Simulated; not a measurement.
**GaSi2P (zincblende [110] superlattice) (Pm): band gap by G0W0 on PBEsol**

Wanted: the gap of GaSi2P (zincblende [110] superlattice) (Pm) with a many-body correction, and the time that it takes.

Calculated with an electronic-structure code; PBEsol, then G0W0 on it, plane waves, PAW.

The structure was built from a prototype and need not be the compound's stable phase.

### Step 1. Set-up

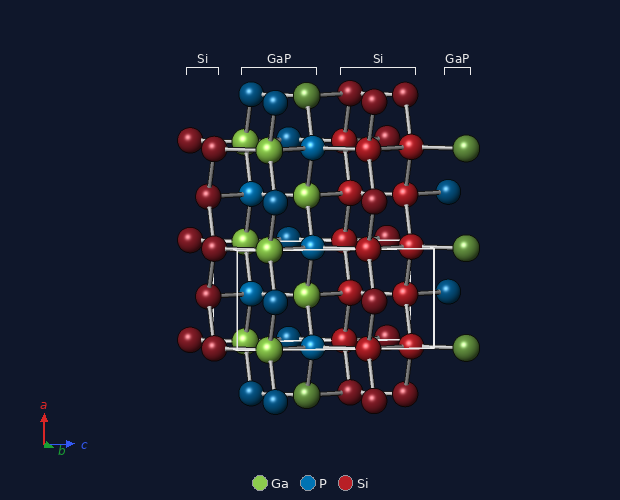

The starting structure, seen from the side, with the c axis across the page (gallium green, phosphorus blue, silicon red). 2×1×1 cells are drawn. Some periodic images of atoms are drawn too.

The start is a generated structure, not a measured one.

The logs state that the PAW files were generated under PBE.

### Step 2. Relaxing the structure

The structure is relaxed first.

This step: DFT, PBEsol, plane waves, PAW; PAW set soft_1.

Input file input.yaml:

```yaml
crystal:
  lattice:
    - [3.8458194326, 0.0, 0.0]
    - [0.0, 5.43881, 0.0]
    - [0.0, 0.0, 7.6916743988]
  atoms:
    - { symbol: Ga, position: [0.0, 0.0, 0.1244626607] }
    - { symbol: P, position: [0.5, 0.25, 0.1244626607] }
    - { symbol: Ga, position: [0.5, 0.5, 0.3755373393] }
    - { symbol: P, position: [0.0, 0.75, 0.3755373393] }
    - { symbol: Si, position: [0.0, 0.0, 0.626612018] }
    - { symbol: Si, position: [0.5, 0.25, 0.626612018] }
    - { symbol: Si, position: [0.5, 0.5, 0.8755373393] }
    - { symbol: Si, position: [0.0, 0.75, 0.8755373393] }
kpoints:
  mp_grid: { grid: [6, 4, 4] }
hamiltonian:
  xc: pbesol
  pseudopotentials: { kind: paw, paw: { folder: soft_1 }, xc_functional: pbe }
scf:
  occupations: { method: fermi_dirac, width: 0.02 }
relax:
  f_tol: 0.015
  max_steps: 100
  cell: {}
output:
  write_density: true
  write_potential: true
  elf: true
  volumetric_format: npy
```

On the command line:

```sh
$ dft run input.yaml --threads 4 --pin off --max-ram 17510MiB --backend cpu --events-out ev --progress --plain --runs-dir out
```

Numbers of over 12 decimals in the logs are rounded to 6 here.

Output:

```text
Engine: dft, aarch64-unknown-linux-gnu
Pseudopotentials: kind: paw
Pseudopotential: Ga, paw, valence charge 13, recommended cutoff 420 eV (normal), soft_1/Ga.paw
Pseudopotential: P, paw, valence charge 5, recommended cutoff 420 eV (normal), soft_1/P.paw
Pseudopotential: Si, paw, valence charge 4, recommended cutoff 420 eV (normal), soft_1/Si.paw
Functional definition: PBEsol
  exchange = pbesol_x
  correlation = pbesol_c
Crystal: 8 atoms, lattice volume = 160.884 Å³
Basis set: ecut = 420 eV, 3123 PW (Γ), exchange–correlation on 54×80×108 points (8 copies of the dense FFT grid, shifted against one another)
Bands: 34, of which v1, the nominal top of the filled ones, is band 26 counted from 1 (25 counted from 0)
Symmetry: 2 space group operations
Space group: Pm (ITA 6), of the structure as read, at distance tolerance 5.4e-5 Å
k-points: 40 of 96 (time reversal used)
Non-local potential: Ga, projectors of the file, l = 0: 2, l = 1: 2, l = 2: 3, l = 3: 1
Non-local potential: P, projectors of the file, l = 0: 2, l = 1: 2, l = 2: 1
Non-local potential: Si, projectors of the file, l = 0: 2, l = 1: 2, l = 2: 1
PAW form: soft (Blöchl's): semilocal exchange-correlation on the pseudo side does not see the compensation charge
PAW frozen core: Ga, regenerated for the run's functional, and the local potential with it (the file was generated under x = pbe(κ = 0.804, μ = 0.219515), c = pbe(β = 0.066725))
PAW frozen core: P, regenerated for the run's functional, and the local potential with it (the file was generated under x = pbe(κ = 0.804, μ = 0.219515), c = pbe(β = 0.066725))
PAW frozen core: Si, regenerated for the run's functional, and the local potential with it (the file was generated under x = pbe(κ = 0.804, μ = 0.219515), c = pbe(β = 0.066725))
PAW one-centre angular grid: Ga, 590 points (default); XC on 64 Gauss nodes
PAW one-centre angular grid: P, 110 points (default); XC on 64 Gauss nodes
PAW one-centre angular grid: Si, 110 points (default); XC on 64 Gauss nodes
Initial density: superposition of atomic densities (chi_scale 0.1, normalization cell, long waves kept (reshape's long-wave potential 0.06 eV rms))
Initial wavefunctions: pseudopotential atomic-orbital guess
Functional: x = pbesol(κ = 0.804, μ = 0.123457), c = pbesol(β = 0.046)
SCF iter   1: F=—  HF=-11454.585196 eV  |F-HF|=—  |Δ(HF+E_count)|=         —  Δρ=4.53e-2  dr2=3.07e0  ethr=3.10e-3  ⟨swp⟩=8.9  Hψ=7372  notcnv=0
preconditioner: auto → Resta (q_TF=auto, 2.260 Å⁻¹)  ε∞=4.2  [insulator: Δε(μ)=1.044 eV  Ē_g=11.717 eV  σ=0.020 eV  W_gap=1.00  n_scr=32 (ndim 8)  ℏωp=21.1 eV  f_vac=0.000  D(μ)=0.00/eV (n_scr^D=0)  ε∞_Penn≈4.2]
SCF iter   2: F=—  HF=-11453.987870 eV  |F-HF|=—  |Δ(HF+E_count)|=   5.97e-1  Δρ=2.58e-2  dr2=9.25e-1  ethr=3.10e-3  ⟨swp⟩=2.5  Hψ=1950  notcnv=0  defer=109
SCF iter   3: F=—  HF=-11453.777017 eV  |F-HF|=—  |Δ(HF+E_count)|=   2.11e-1  Δρ=4.66e-3  dr2=2.85e-2  ethr=1.78e-3  ⟨swp⟩=3.3  Hψ=2531  notcnv=0  defer=109
SCF iter   4: F=—  HF=-11453.755932 eV  |F-HF|=—  |Δ(HF+E_count)|=   2.11e-2  Δρ=1.89e-3  dr2=7.44e-3  ethr=5.49e-5  ⟨swp⟩=3.2  Hψ=2725  notcnv=0  defer=109
SCF iter   5: F=—  HF=-11453.755655 eV  |F-HF|=—  |Δ(HF+E_count)|=   2.77e-4  Δρ=7.01e-4  dr2=9.64e-4  ethr=1.43e-5  ⟨swp⟩=2.0  Hψ=2503  notcnv=0  defer=109
SCF iter   6: F=—  HF=-11453.756449 eV  |F-HF|=—  |Δ(HF+E_count)|=   7.94e-4  Δρ=1.28e-4  dr2=3.05e-5  ethr=1.85e-6  ⟨swp⟩=2.6  Hψ=2129  notcnv=0  defer=109
SCF iter   7: F=—  HF=-11453.756485 eV  |F-HF|=—  |Δ(HF+E_count)|=   3.63e-5  Δρ=1.98e-5  dr2=6.31e-7  ethr=5.87e-8  ⟨swp⟩=2.4  Hψ=2291  notcnv=0  defer=109
SCF iter   8: F=-11453.756486 eV  HF=-11453.756486 eV  |F-HF|=4.06e-9  |Δ(HF+E_count)|=   8.64e-7  Δρ=6.75e-6  dr2=4.87e-8  ethr=1.92e-10  ⟨swp⟩=10.7  Hψ=9826  notcnv=0
SCF 1 converged in 8 iterations: F = -11453.756486 eV  dr2 = 4.87e-8
  greatest PAW one-centre occupation: 0.994 electrons in one spin orbital (limit 2), on the Ga atom at site 2 (counted from 0), in its partial waves of l = 2
relax step   1: F+E_penalty+E_count = -11453.75648574 eV  Δ(F+E_penalty+E_count) = +0.000e0 eV  max|allowed force component| = 7.367e-1 eV/Å  Δτ_max = 0.0000 Å  P = -0.160 GPa  Ω = 160.884 Å³  (8 SCF iters, dr2 threshold 1.00e-7 eV, accepted)
[...]
relax step   2: F+E_penalty+E_count = -11453.86954709 eV  Δ(F+E_penalty+E_count) = -1.131e-1 eV  max|allowed force component| = 3.124e-1 eV/Å  Δτ_max = 0.0847 Å  P = -0.137 GPa  Ω = 160.655 Å³  energy of the carried Pulay correction = +1.733e-5 eV  (6 SCF iters, dr2 threshold 8.00e-7 eV, accepted)
[...]
relax step   3: F+E_penalty+E_count = -11453.88297052 eV  Δ(F+E_penalty+E_count) = -1.342e-2 eV  max|allowed force component| = 3.148e-2 eV/Å  Δτ_max = 0.0157 Å  P = +0.043 GPa  Ω = 160.455 Å³  energy of the carried Pulay correction = +3.237e-5 eV  (5 SCF iters, dr2 threshold 8.00e-7 eV, accepted)
[...]
relax step   4: F+E_penalty+E_count = -11453.88376846 eV  Δ(F+E_penalty+E_count) = -7.979e-4 eV  max|allowed force component| = 1.534e-2 eV/Å  Δτ_max = 0.0074 Å  P = -0.010 GPa  Ω = 160.561 Å³  energy of the carried Pulay correction = +2.437e-5 eV  (5 SCF iters, dr2 threshold 6.19e-8 eV, accepted)
[...]
relax step   5: F+E_penalty+E_count = -11453.88390923 eV  Δ(F+E_penalty+E_count) = -1.408e-4 eV  max|allowed force component| = 2.583e-3 eV/Å  Δτ_max = 0.0043 Å  P = +0.006 GPa  Ω = 160.528 Å³  energy of the carried Pulay correction = +2.692e-5 eV  (6 SCF iters, dr2 threshold 1.47e-8 eV, accepted)
[...]
relax step   6: F+E_penalty+E_count = -11453.88387911 eV  Δ(F+E_penalty+E_count) = +3.012e-5 eV  max|allowed force component| = 2.570e-3 eV/Å  Δτ_max = 0.0000 Å  P = +0.006 GPa  Ω = 160.528 Å³  stress off target by 2.32e-2 GPa  SCF on the basis re-selected at this cell (its energy is not comparable with the rows above)  (5 SCF iters)
basis re-selected at this cell: Δ(F+E_penalty+E_count) = +3.012e-5 eV, ΔP = +0.000 GPa vs the last step (what re-selecting the basis moved, of the pressure what is left beyond the Pulay correction that the steps carried, after the strain that the cell walked since its last selection, with what the two solves' SCF thresholds leave and, on support functions, any second-order correction that the steps lacked; it is no m [...]
SCF converged after 5 iterations
Free energy (F): -11453.883879 eV
Harris-Foulkes:  -11453.883879 eV  (|F-HF|=2.00e-11)
Internal energy: -11453.883879 eV  (E = F + TS)
E sigma→0 (E₀):  -11453.883879 eV
Fermi energy:    7.138376 eV
--- Per-component energies (eV) ---
  E_band       = -111.464576
  E_kinetic    = 524.222201
  E_local      = -4167.413729  (includes V_loc(G=0)·N_el)
  E_nonlocal   = -27.966781
  E_hartree    = 2410.217292
  E_xc         = -494.193398
  E_vxc        = -426.148032  (∫ρ·V_xc dr)
  E_paw        = -6980.712986  (= ΣΔE_a)
  E_vpaw       = -834.592315  (= ΣTr[D̂ρ^β])
  E_aug_tail   = -0.000261  (compensation charges beyond the density's cutoff)
  E_ewald      = -2719.980611
  E_core_change = 1.944393  (= ΣΔE_core)
  E_smearing   = -0.000000  (= −TS)
  E_closure    = -0.000000  (closes the sum)
  Σ components = -11453.883879   (vs F -11453.883879, Δ=0.00e0)
--- Forces (eV/Å), atoms counted from 1 ---
  atom   1  Ga     0.00000000    -0.00053470    -0.00255841
  atom   2  P      0.00000000    -0.00009855     0.00184820
  atom   3  Ga     0.00000000    -0.00052034     0.00256959
  atom   4  P      0.00000000    -0.00008062    -0.00185778
  atom   5  Si     0.00000000    -0.00037460    -0.00010908
  atom   6  Si     0.00000000     0.00098443    -0.00013304
  atom   7  Si     0.00000000    -0.00035704     0.00007377
  atom   8  Si     0.00000000     0.00098177     0.00016672
  max |Σ_I F_I| component: 3.52e-7 eV/Å
--- Stress (GPa, compression-positive) ---
        0.023226       0.000000       0.000000
        0.000000       0.009297       0.000055
        0.000000       0.000055      -0.014764
  P = ⅓ Tr σ = 0.0059 GPa (0.059 kbar)
--- Band table (eV; the first three rows and the last of 40) ---
  k-point 0: bands = [... 22 lower, 5.3997, 6.6078, 6.7042, 6.7380, 7.5830, 7.7250, 8.8208, 9.4865, ... 4 higher]
  k-point 1: bands = [... 22 lower, 5.5512, 5.8863, 6.2223, 6.6647, 7.7429, 8.7400, 8.7712, 9.5309, ... 4 higher]
  k-point 2: bands = [... 22 lower, 5.0132, 5.3670, 6.2442, 6.5046, 7.9197, 8.4114, 9.6423, 9.7575, ... 4 higher]
  k-point 39: bands = [... 22 lower, 4.4324, 4.4324, 4.7441, 4.7441, 9.6459, 9.6459, 9.9373, 9.9373, ... 4 higher]
--- Relaxed structure (5 steps of the walk, 5 accepted, 1 SCFs on fresh bases) ---
  F+E_penalty+E_count = -11453.88387911 eV   max|allowed force component| = 2.570e-3 eV/Å   (the final SCF, on the basis selected at the relaxed cell)
  cell:  # Å, volume = 160.5276 Å³
    - [3.842152, 0.0, 0.0]
    - [0.0, 5.437524, -2.7722892555425163e-6]
    - [0.0, -3.92062717633539e-6, 7.683764]
  atoms:
    - { symbol: Ga, position: [0.0, 0.010550, 0.119567] }
    - { symbol: P, position: [0.5, 0.265858, 0.126307] }
    - { symbol: Ga, position: [0.5, 0.510550, 0.381507] }
    - { symbol: P, position: [0.0, 0.765858, 0.374768] }
    - { symbol: Si, position: [0.0, -0.012435, 0.625189] }
    - { symbol: Si, position: [0.5, 0.236027, 0.627520] }
    - { symbol: Si, position: [0.5, 0.487565, 0.875886] }
    - { symbol: Si, position: [0.0, 0.736027, 0.873555] }
```

Wall time 29 s (4 threads of Arm Neoverse V2, shared host); peak memory 0.54 GiB; 1.9 min of CPU time.

The steps of the relaxation:

| step | energy less that of the first step (eV) | largest force component (eV/Å) | pressure (GPa) | volume (Å³) |
| --- | --- | --- | --- | --- |
| 1 | 0.0000 | 0.7367 | -0.16 | 160.88 |
| 2 | -0.1131 | 0.3124 | -0.14 | 160.65 |
| 3 | -0.1265 | 0.0315 | 0.04 | 160.46 |
| 4 | -0.1273 | 0.0153 | -0.01 | 160.56 |
| 5 | -0.1274 | 0.0026 | 0.01 | 160.53 |
| 6* | -0.1274 | 0.0026 | 0.01 | 160.53 |

Relaxation steps marked * repeat the geometry before them on a plane-wave basis chosen anew for their cell, so energy and pressure can jump there.

The run keeps the 2 symmetry operations that it works with, so distortions that break them were not tested.

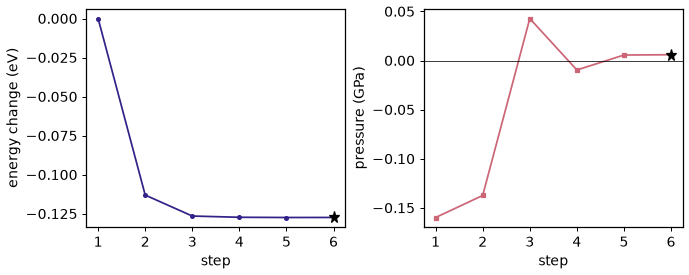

Energy and pressure along the relaxation. Stars mark steps on a basis chosen anew.

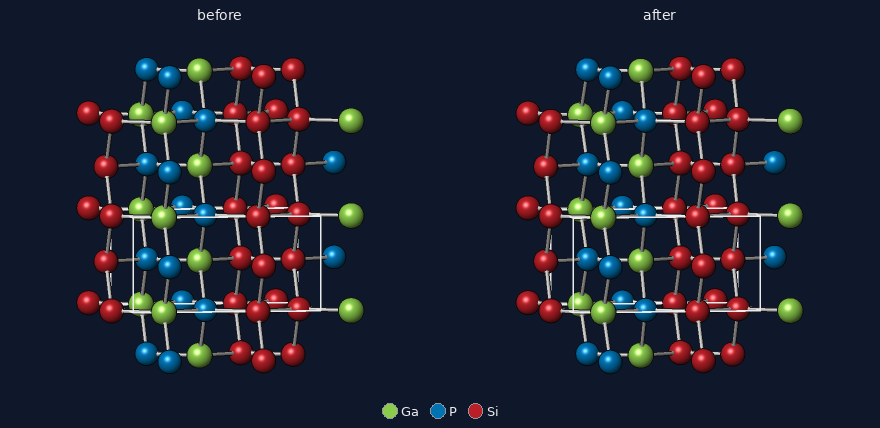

The structure before and after the relaxation, drawn at the same scale.

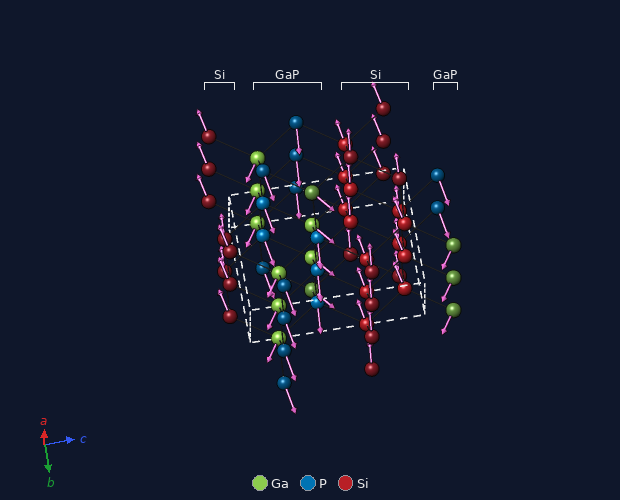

Displacements in the relaxation, exaggerated, measured against the changing cell; the longest in the cell stands for 0.09 Å. 2×1×1 cells are drawn. Some periodic images of atoms are drawn too.

| cell as run | before | after | change |
| --- | --- | --- | --- |
| a (Å) | 3.846 | 3.842 | -0.1 % |
| b (Å) | 5.439 | 5.438 | -0.0 % |
| c (Å) | 7.692 | 7.684 | -0.1 % |
| volume (Å³/atom) | 20.11 | 20.07 | -0.2 % |

The atoms that moved most (Å, as changes of fractional coordinates times the final cell):

| atom | dx | dy | dz | length |
| --- | --- | --- | --- | --- |
| P2 | 0.000 | 0.086 | 0.014 | 0.087 |
| P4 | 0.000 | 0.086 | -0.006 | 0.086 |
| Si8 | 0.000 | -0.076 | -0.015 | 0.077 |
| Si6 | 0.000 | -0.076 | 0.007 | 0.076 |
| Ga3 | 0.000 | 0.057 | 0.046 | 0.073 |
| Ga1 | 0.000 | 0.057 | -0.038 | 0.069 |
| Si5 | 0.000 | -0.068 | -0.011 | 0.068 |
| Si7 | 0.000 | -0.068 | 0.003 | 0.068 |

[end of part 1 of 3]

[Paths, hosts, dates, memory and timing lines, banners, echoed tables and standing remarks are left out of the program output.]

[Logs are printed without paths, hosts, clocks, repeated set-up lines and the standing remarks that a program may print on its own settings, such as how far it seeks lower states.]

[Runs of the session that timed out or met a known fault of the program may be left out.]

[Cells called generated may have been cut or substituted from an entry of the Crystallography Open Database or the Materials Project.]

[Hosts, paths, dates, database ids (printed as entryN), source tags and the programs' standing remarks are cut or masked in the printed files.]

[Where an RPA ε∞ is given, it is that of the G0W0 mesh and is not shown converged in it. Names of k-points follow the symmetry that the program found, which can be lower than the space group named. Band edges on a path are those of the sampled points; other points can move an edge, and change direct to indirect where valleys lie close.]

[Hybrid gaps are those of their k-mesh and are not shown converged in it.]
